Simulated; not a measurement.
## Run report: GeHClF2, molecular dynamics (part 1 of 4)

System: GeHClF2.
Method: RKS B3LYP-D4/def2-SVP.

It belongs to a series of runs on one base structure; here: dynamics from the start. Figures and captions count atoms from 1; the log counts them from 0 in places.

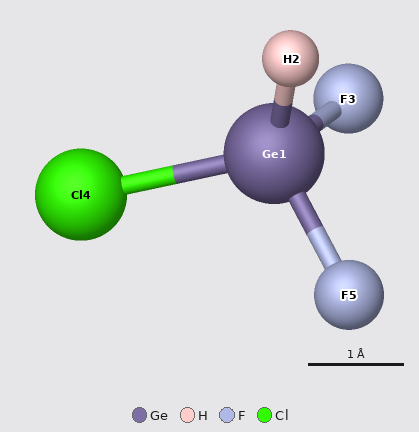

Fig. 1: The structure as given in the input (ball-and-stick view, seen at a tilt; atoms are numbered from 1 in the order of the input). Sticks mark near contacts. Bond lengths as drawn: Cl–Ge 2.13 Å, F–Ge 1.73 Å and Ge–H 1.52 Å.

## The input
```yaml
crystal:
  periodic: [false, false, false]
  atoms:
    - { symbol: Ge, position_ang: [-0.025239, 0.04428, 0.046756] }
    - { symbol: H, position_ang: [0.005454, -0.009221, 1.570344] }
    - { symbol: F, position_ang: [1.58044, 0.009663, -0.587103] }
    - { symbol: Cl, position_ang: [-1.015348, 1.759392, -0.750677] }
    - { symbol: F, position_ang: [-0.798006, -1.363515, -0.58742] }
basis:
  gaussian: { orbitals: def2-SVP }
hamiltonian:
  xc: b3lyp
  dispersion: d4
md:
  timestep: 0.5
  n_steps: 100
  ensemble: nve
  temperature: 200.0
  initial_velocities: maxwell_boltzmann
  seed: 747055
```

Launch command:
```bash
dft run input.yaml --threads 1 --pin off --max-ram 2048MiB --backend cpu --events-out ev --progress --plain --runs-dir out
```

## Output
```
Engine: dft, aarch64-unknown-linux-gnu
Functional definition: B3LYP
  parameter a0 = 0.2
  parameter ax = 0.72
  parameter ac = 0.81
  exchange = (1 - a0 - ax)*slater_x + ax*b88_x + a0*exact_x
  correlation = (1 - ac)*vwn_rpa_c + ac*lyp_c
837 factors; integrals over basis functions are off by at most 3.5e-4 eV
mean field evaluation 1: about -74476.4850 eV, gradient 4.8e1 eV
mean field evaluation 2: about -74467.7472 eV, gradient 9.1e1 eV
mean field evaluation 4: about -74480.0542 eV, gradient 2.4e0 eV
mean field evaluation 8: about -74480.0752 eV, gradient 4.7e-2 eV
mean field evaluation 16: about -74480.0752 eV, gradient 1.0e-5 eV
mean field -74480.07519240 eV, -2737.0922789125 hartree, gradient 1.0e-5 eV, S^2 0.000000; 0 other end points of the search recorded, 0 dependent functions left out
the calculation of the forces begins
reference -74480.07538801 eV, -2737.0922861009 hartree; 34, 34 occupied and 49, 49 virtual orbitals, 837 factors
md step     0: t =     0.00 fs  T =   200.0 K  F+E_penalty+E_count = -74480.24321526 eV  E_kin = 0.077556 eV  conserved = -74480.16565926 eV  (26 SCF iters)
these checks for a lower state are left out or cut short: starts, cluster_reference, orbital_swaps, neighbouring_geometries, increment
837 factors; integrals over basis functions are off by at most 3.5e-4 eV
mean field -74480.07464203 eV, -2737.0922586868 hartree, gradient 2.6e-5 eV, S^2 0.000000; 0 other end points of the search recorded, 0 dependent functions left out
the calculation of the forces begins
reference -74480.07483758 eV, -2737.0922658733 hartree; 34, 34 occupied and 49, 49 virtual orbitals, 837 factors
md step     1: t =     0.50 fs  T =   198.5 K  F+E_penalty+E_count = -74480.24262661 eV  E_kin = 0.076970 eV  conserved = -74480.16565639 eV  (24 SCF iters)
[... from here on the SCF iterations and repeated set-up lines of each step are left out, up to the last step ...]
md step     2: t =     1.00 fs  T =   194.1 K  F+E_penalty+E_count = -74480.24090682 eV  E_kin = 0.075260 eV  conserved = -74480.16564659 eV  (24 SCF iters)
md step     3: t =     1.50 fs  T =   187.2 K  F+E_penalty+E_count = -74480.23821400 eV  E_kin = 0.072583 eV  conserved = -74480.16563103 eV  (24 SCF iters)
md step     4: t =     2.00 fs  T =   178.4 K  F+E_penalty+E_count = -74480.23479554 eV  E_kin = 0.069183 eV  conserved = -74480.16561223 eV  (24 SCF iters)
md step     5: t =     2.50 fs  T =   168.5 K  F+E_penalty+E_count = -74480.23094927 eV  E_kin = 0.065355 eV  conserved = -74480.16559378 eV  (24 SCF iters)
md step     6: t =     3.00 fs  T =   158.3 K  F+E_penalty+E_count = -74480.22697167 eV  E_kin = 0.061393 eV  conserved = -74480.16557820 eV  (24 SCF iters)
md step     7: t =     3.50 fs  T =   148.4 K  F+E_penalty+E_count = -74480.22310880 eV  E_kin = 0.057540 eV  conserved = -74480.16556847 eV  (24 SCF iters)
md step     8: t =     4.00 fs  T =   139.1 K  F+E_penalty+E_count = -74480.21951423 eV  E_kin = 0.053948 eV  conserved = -74480.16556595 eV  (24 SCF iters)
md step     9: t =     4.50 fs  T =   130.6 K  F+E_penalty+E_count = -74480.21622896 eV  E_kin = 0.050659 eV  conserved = -74480.16557014 eV  (24 SCF iters)
md step    10: t =     5.00 fs  T =   122.8 K  F+E_penalty+E_count = -74480.21318675 eV  E_kin = 0.047608 eV  conserved = -74480.16557887 eV  (24 SCF iters)
md step    11: t =     5.50 fs  T =   115.2 K  F+E_penalty+E_count = -74480.21024436 eV  E_kin = 0.044654 eV  conserved = -74480.16559012 eV  (24 SCF iters)
md step    12: t =     6.00 fs  T =   107.3 K  F+E_penalty+E_count = -74480.20722374 eV  E_kin = 0.041623 eV  conserved = -74480.16560028 eV  (24 SCF iters)
md step    13: t =     6.50 fs  T =    98.9 K  F+E_penalty+E_count = -74480.20396318 eV  E_kin = 0.038357 eV  conserved = -74480.16560654 eV  (24 SCF iters)
md step    14: t =     7.00 fs  T =    89.6 K  F+E_penalty+E_count = -74480.20035992 eV  E_kin = 0.034753 eV  conserved = -74480.16560726 eV  (24 SCF iters)
md step    15: t =     7.50 fs  T =    79.4 K  F+E_penalty+E_count = -74480.19639769 eV  E_kin = 0.030796 eV  conserved = -74480.16560199 eV  (23 SCF iters)
md step    16: t =     8.00 fs  T =    68.5 K  F+E_penalty+E_count = -74480.19215573 eV  E_kin = 0.026564 eV  conserved = -74480.16559127 eV  (23 SCF iters)
md step    17: t =     8.50 fs  T =    57.3 K  F+E_penalty+E_count = -74480.18779980 eV  E_kin = 0.022223 eV  conserved = -74480.16557663 eV  (24 SCF iters)
md step    18: t =     9.00 fs  T =    46.4 K  F+E_penalty+E_count = -74480.18355831 eV  E_kin = 0.017999 eV  conserved = -74480.16555976 eV  (24 SCF iters)
md step    19: t =     9.50 fs  T =    36.5 K  F+E_penalty+E_count = -74480.17969154 eV  E_kin = 0.014148 eV  conserved = -74480.16554361 eV  (21 SCF iters)
md step    20: t =    10.00 fs  T =    28.2 K  F+E_penalty+E_count = -74480.17645437 eV  E_kin = 0.010924 eV  conserved = -74480.16552987 eV  (21 SCF iters)
md step    21: t =    10.50 fs  T =    22.0 K  F+E_penalty+E_count = -74480.17406476 eV  E_kin = 0.008545 eV  conserved = -74480.16552012 eV  (21 SCF iters)
md step    22: t =    11.00 fs  T =    18.5 K  F+E_penalty+E_count = -74480.17267675 eV  E_kin = 0.007161 eV  conserved = -74480.16551562 eV  (26 SCF iters)
md step    23: t =    11.50 fs  T =    17.7 K  F+E_penalty+E_count = -74480.17236176 eV  E_kin = 0.006845 eV  conserved = -74480.16551683 eV  (20 SCF iters)
md step    24: t =    12.00 fs  T =    19.5 K  F+E_penalty+E_count = -74480.17310081 eV  E_kin = 0.007577 eV  conserved = -74480.16552364 eV  (21 SCF iters)
md step    25: t =    12.50 fs  T =    23.9 K  F+E_penalty+E_count = -74480.17478674 eV  E_kin = 0.009252 eV  conserved = -74480.16553513 eV  (21 SCF iters)
md step    26: t =    13.00 fs  T =    30.1 K  F+E_penalty+E_count = -74480.17723777 eV  E_kin = 0.011688 eV  conserved = -74480.16554995 eV  (21 SCF iters)
md step    27: t =    13.50 fs  T =    37.8 K  F+E_penalty+E_count = -74480.18021991 eV  E_kin = 0.014654 eV  conserved = -74480.16556624 eV  (21 SCF iters)
md step    28: t =    14.00 fs  T =    46.1 K  F+E_penalty+E_count = -74480.18347717 eV  E_kin = 0.017895 eV  conserved = -74480.16558180 eV  (24 SCF iters)
md step    29: t =    14.50 fs  T =    54.6 K  F+E_penalty+E_count = -74480.18676619 eV  E_kin = 0.021172 eV  conserved = -74480.16559442 eV  (23 SCF iters)
md step    30: t =    15.00 fs  T =    62.6 K  F+E_penalty+E_count = -74480.18989100 eV  E_kin = 0.024288 eV  conserved = -74480.16560266 eV  (23 SCF iters)
md step    31: t =    15.50 fs  T =    70.0 K  F+E_penalty+E_count = -74480.19273047 eV  E_kin = 0.027126 eV  conserved = -74480.16560459 eV  (23 SCF iters)
md step    32: t =    16.00 fs  T =    76.5 K  F+E_penalty+E_count = -74480.19525818 eV  E_kin = 0.029657 eV  conserved = -74480.16560070 eV  (24 SCF iters)
md step    33: t =    16.50 fs  T =    82.4 K  F+E_penalty+E_count = -74480.19754113 eV  E_kin = 0.031949 eV  conserved = -74480.16559173 eV  (24 SCF iters)
md step    34: t =    17.00 fs  T =    88.0 K  F+E_penalty+E_count = -74480.19972322 eV  E_kin = 0.034143 eV  conserved = -74480.16558008 eV  (24 SCF iters)
md step    35: t =    17.50 fs  T =    93.9 K  F+E_penalty+E_count = -74480.20198889 eV  E_kin = 0.036420 eV  conserved = -74480.16556881 eV  (24 SCF iters)
md step    36: t =    18.00 fs  T =   100.5 K  F+E_penalty+E_count = -74480.20451582 eV  E_kin = 0.038955 eV  conserved = -74480.16556101 eV  (24 SCF iters)
md step    37: t =    18.50 fs  T =   108.0 K  F+E_penalty+E_count = -74480.20742602 eV  E_kin = 0.041867 eV  conserved = -74480.16555921 eV  (24 SCF iters)
md step    38: t =    19.00 fs  T =   116.5 K  F+E_penalty+E_count = -74480.21074718 eV  E_kin = 0.045182 eV  conserved = -74480.16556515 eV  (24 SCF iters)
md step    39: t =    19.50 fs  T =   125.9 K  F+E_penalty+E_count = -74480.21439150 eV  E_kin = 0.048814 eV  conserved = -74480.16557745 eV  (23 SCF iters)
md step    40: t =    20.00 fs  T =   135.6 K  F+E_penalty+E_count = -74480.21816480 eV  E_kin = 0.052570 eV  conserved = -74480.16559464 eV  (24 SCF iters)
md step    41: t =    20.50 fs  T =   144.9 K  F+E_penalty+E_count = -74480.22179448 eV  E_kin = 0.056181 eV  conserved = -74480.16561332 eV  (24 SCF iters)
md step    42: t =    21.00 fs  T =   153.0 K  F+E_penalty+E_count = -74480.22497837 eV  E_kin = 0.059347 eV  conserved = -74480.16563105 eV  (24 SCF iters)
md step    43: t =    21.50 fs  T =   159.3 K  F+E_penalty+E_count = -74480.22743422 eV  E_kin = 0.061790 eV  conserved = -74480.16564434 eV  (23 SCF iters)
md step    44: t =    22.00 fs  T =   163.2 K  F+E_penalty+E_count = -74480.22894817 eV  E_kin = 0.063297 eV  conserved = -74480.16565140 eV  (24 SCF iters)
md step    45: t =    22.50 fs  T =   164.4 K  F+E_penalty+E_count = -74480.22940513 eV  E_kin = 0.063754 eV  conserved = -74480.16565141 eV  (28 SCF iters)
md step    46: t =    23.00 fs  T =   162.9 K  F+E_penalty+E_count = -74480.22880149 eV  E_kin = 0.063157 eV  conserved = -74480.16564485 eV  (24 SCF iters)
md step    47: t =    23.50 fs  T =   158.9 K  F+E_penalty+E_count = -74480.22723836 eV  E_kin = 0.061605 eV  conserved = -74480.16563311 eV  (24 SCF iters)
md step    48: t =    24.00 fs  T =   152.9 K  F+E_penalty+E_count = -74480.22489973 eV  E_kin = 0.059282 eV  conserved = -74480.16561813 eV  (24 SCF iters)
md step    49: t =    24.50 fs  T =   145.5 K  F+E_penalty+E_count = -74480.22202128 eV  E_kin = 0.056419 eV  conserved = -74480.16560231 eV  (24 SCF iters)
md step    50: t =    25.00 fs  T =   137.4 K  F+E_penalty+E_count = -74480.21885450 eV  E_kin = 0.053267 eV  conserved = -74480.16558762 eV  (24 SCF iters)
md step    51: t =    25.50 fs  T =   129.1 K  F+E_penalty+E_count = -74480.21563345 eV  E_kin = 0.050058 eV  conserved = -74480.16557581 eV  (24 SCF iters)
md step    52: t =    26.00 fs  T =   121.1 K  F+E_penalty+E_count = -74480.21254632 eV  E_kin = 0.046978 eV  conserved = -74480.16556819 eV  (24 SCF iters)
md step    53: t =    26.50 fs  T =   113.9 K  F+E_penalty+E_count = -74480.20971533 eV  E_kin = 0.044150 eV  conserved = -74480.16556533 eV  (24 SCF iters)
md step    54: t =    27.00 fs  T =   107.3 K  F+E_penalty+E_count = -74480.20718630 eV  E_kin = 0.041619 eV  conserved = -74480.16556680 eV  (24 SCF iters)
md step    55: t =    27.50 fs  T =   101.5 K  F+E_penalty+E_count = -74480.20493077 eV  E_kin = 0.039358 eV  conserved = -74480.16557278 eV  (24 SCF iters)
md step    56: t =    28.00 fs  T =    96.1 K  F+E_penalty+E_count = -74480.20285447 eV  E_kin = 0.037273 eV  conserved = -74480.16558156 eV  (24 SCF iters)
md step    57: t =    28.50 fs  T =    90.8 K  F+E_penalty+E_count = -74480.20081967 eV  E_kin = 0.035228 eV  conserved = -74480.16559138 eV  (24 SCF iters)
md step    58: t =    29.00 fs  T =    85.3 K  F+E_penalty+E_count = -74480.19867316 eV  E_kin = 0.033073 eV  conserved = -74480.16560016 eV  (24 SCF iters)
md step    59: t =    29.50 fs  T =    79.1 K  F+E_penalty+E_count = -74480.19627938 eV  E_kin = 0.030673 eV  conserved = -74480.16560590 eV  (24 SCF iters)
md step    60: t =    30.00 fs  T =    72.1 K  F+E_penalty+E_count = -74480.19355347 eV  E_kin = 0.027947 eV  conserved = -74480.16560659 eV  (24 SCF iters)
md step    61: t =    30.50 fs  T =    64.2 K  F+E_penalty+E_count = -74480.19049004 eV  E_kin = 0.024889 eV  conserved = -74480.16560122 eV  (24 SCF iters)
md step    62: t =    31.00 fs  T =    55.7 K  F+E_penalty+E_count = -74480.18718042 eV  E_kin = 0.021590 eV  conserved = -74480.16559020 eV  (24 SCF iters)
md step    63: t =    31.50 fs  T =    47.0 K  F+E_penalty+E_count = -74480.18381123 eV  E_kin = 0.018238 eV  conserved = -74480.16557367 eV  (24 SCF iters)
md step    64: t =    32.00 fs  T =    38.9 K  F+E_penalty+E_count = -74480.18064857 eV  E_kin = 0.015094 eV  conserved = -74480.16555449 eV  (21 SCF iters)
md step    65: t =    32.50 fs  T =    32.1 K  F+E_penalty+E_count = -74480.17799866 eV  E_kin = 0.012463 eV  conserved = -74480.16553590 eV  (21 SCF iters)
md step    66: t =    33.00 fs  T =    27.4 K  F+E_penalty+E_count = -74480.17615768 eV  E_kin = 0.010636 eV  conserved = -74480.16552120 eV  (21 SCF iters)
md step    67: t =    33.50 fs  T =    25.4 K  F+E_penalty+E_count = -74480.17535859 eV  E_kin = 0.009845 eV  conserved = -74480.16551329 eV  (21 SCF iters)
md step    68: t =    34.00 fs  T =    26.3 K  F+E_penalty+E_count = -74480.17572653 eV  E_kin = 0.010213 eV  conserved = -74480.16551377 eV  (20 SCF iters)
md step    69: t =    34.50 fs  T =    30.3 K  F+E_penalty+E_count = -74480.17725412 eV  E_kin = 0.011732 eV  conserved = -74480.16552254 eV  (21 SCF iters)
md step    70: t =    35.00 fs  T =    36.8 K  F+E_penalty+E_count = -74480.17980296 eV  E_kin = 0.014265 eV  conserved = -74480.16553788 eV  (27 SCF iters)
md step    71: t =    35.50 fs  T =    45.3 K  F+E_penalty+E_count = -74480.18313054 eV  E_kin = 0.017574 eV  conserved = -74480.16555682 eV  (21 SCF iters)
md step    72: t =    36.00 fs  T =    55.1 K  F+E_penalty+E_count = -74480.18693628 eV  E_kin = 0.021360 eV  conserved = -74480.16557599 eV  (24 SCF iters)
md step    73: t =    36.50 fs  T =    65.3 K  F+E_penalty+E_count = -74480.19091463 eV  E_kin = 0.025322 eV  conserved = -74480.16559213 eV  (24 SCF iters)
md step    74: t =    37.00 fs  T =    75.3 K  F+E_penalty+E_count = -74480.19480431 eV  E_kin = 0.029201 eV  conserved = -74480.16560282 eV  (24 SCF iters)
md step    75: t =    37.50 fs  T =    84.6 K  F+E_penalty+E_count = -74480.19842484 eV  E_kin = 0.032817 eV  conserved = -74480.16560781 eV  (24 SCF iters)
md step    76: t =    38.00 fs  T =    93.1 K  F+E_penalty+E_count = -74480.20169092 eV  E_kin = 0.036084 eV  conserved = -74480.16560690 eV  (24 SCF iters)
md step    77: t =    38.50 fs  T =   100.6 K  F+E_penalty+E_count = -74480.20461145 eV  E_kin = 0.039010 eV  conserved = -74480.16560129 eV  (24 SCF iters)
md step    78: t =    39.00 fs  T =   107.5 K  F+E_penalty+E_count = -74480.20727118 eV  E_kin = 0.041678 eV  conserved = -74480.16559333 eV  (24 SCF iters)
md step    79: t =    39.50 fs  T =   114.0 K  F+E_penalty+E_count = -74480.20979977 eV  E_kin = 0.044216 eV  conserved = -74480.16558413 eV  (23 SCF iters)
md step    80: t =    40.00 fs  T =   120.6 K  F+E_penalty+E_count = -74480.21234148 eV  E_kin = 0.046765 eV  conserved = -74480.16557618 eV  (24 SCF iters)
md step    81: t =    40.50 fs  T =   127.5 K  F+E_penalty+E_count = -74480.21502092 eV  E_kin = 0.049450 eV  conserved = -74480.16557122 eV  (24 SCF iters)
md step    82: t =    41.00 fs  T =   135.0 K  F+E_penalty+E_count = -74480.21791597 eV  E_kin = 0.052346 eV  conserved = -74480.16557022 eV  (24 SCF iters)
md step    83: t =    41.50 fs  T =   143.0 K  F+E_penalty+E_count = -74480.22103932 eV  E_kin = 0.055465 eV  conserved = -74480.16557404 eV  (24 SCF iters)
md step    84: t =    42.00 fs  T =   151.5 K  F+E_penalty+E_count = -74480.22432839 eV  E_kin = 0.058746 eV  conserved = -74480.16558269 eV  (24 SCF iters)
md step    85: t =    42.50 fs  T =   160.0 K  F+E_penalty+E_count = -74480.22764632 eV  E_kin = 0.062051 eV  conserved = -74480.16559519 eV  (24 SCF iters)
md step    86: t =    43.00 fs  T =   168.1 K  F+E_penalty+E_count = -74480.23079439 eV  E_kin = 0.065184 eV  conserved = -74480.16561027 eV  (24 SCF iters)
md step    87: t =    43.50 fs  T =   175.1 K  F+E_penalty+E_count = -74480.23353305 eV  E_kin = 0.067907 eV  conserved = -74480.16562613 eV  (24 SCF iters)
md step    88: t =    44.00 fs  T =   180.4 K  F+E_penalty+E_count = -74480.23561142 eV  E_kin = 0.069971 eV  conserved = -74480.16564070 eV  (24 SCF iters)
md step    89: t =    44.50 fs  T =   183.5 K  F+E_penalty+E_count = -74480.23680130 eV  E_kin = 0.071150 eV  conserved = -74480.16565158 eV  (24 SCF iters)
md step    90: t =    45.00 fs  T =   183.8 K  F+E_penalty+E_count = -74480.23693269 eV  E_kin = 0.071276 eV  conserved = -74480.16565695 eV  (23 SCF iters)
md step    91: t =    45.50 fs  T =   181.2 K  F+E_penalty+E_count = -74480.23592388 eV  E_kin = 0.070268 eV  conserved = -74480.16565549 eV  (24 SCF iters)
md step    92: t =    46.00 fs  T =   175.8 K  F+E_penalty+E_count = -74480.23380124 eV  E_kin = 0.068154 eV  conserved = -74480.16564694 eV  (24 SCF iters)
md step    93: t =    46.50 fs  T =   167.8 K  F+E_penalty+E_count = -74480.23070306 eV  E_kin = 0.065071 eV  conserved = -74480.16563235 eV  (27 SCF iters)
md step    94: t =    47.00 fs  T =   158.0 K  F+E_penalty+E_count = -74480.22686396 eV  E_kin = 0.061250 eV  conserved = -74480.16561406 eV  (24 SCF iters)
md step    95: t =    47.50 fs  T =   147.0 K  F+E_penalty+E_count = -74480.22257960 eV  E_kin = 0.056985 eV  conserved = -74480.16559445 eV  (23 SCF iters)
md step    96: t =    48.00 fs  T =   135.6 K  F+E_penalty+E_count = -74480.21816052 eV  E_kin = 0.052583 eV  conserved = -74480.16557724 eV  (24 SCF iters)
md step    97: t =    48.50 fs  T =   124.6 K  F+E_penalty+E_count = -74480.21387856 eV  E_kin = 0.048313 eV  conserved = -74480.16556536 eV  (23 SCF iters)
md step    98: t =    49.00 fs  T =   114.4 K  F+E_penalty+E_count = -74480.20992205 eV  E_kin = 0.044362 eV  conserved = -74480.16556045 eV  (24 SCF iters)
```

Cost: the B3LYP-D4/def2-SVP dynamics run behind this (5 atoms in its input) took 5.6 min on one thread of Arm Neoverse V1, with a peak memory of 0.17 GiB. The host was shared with other jobs. The program was a development build.
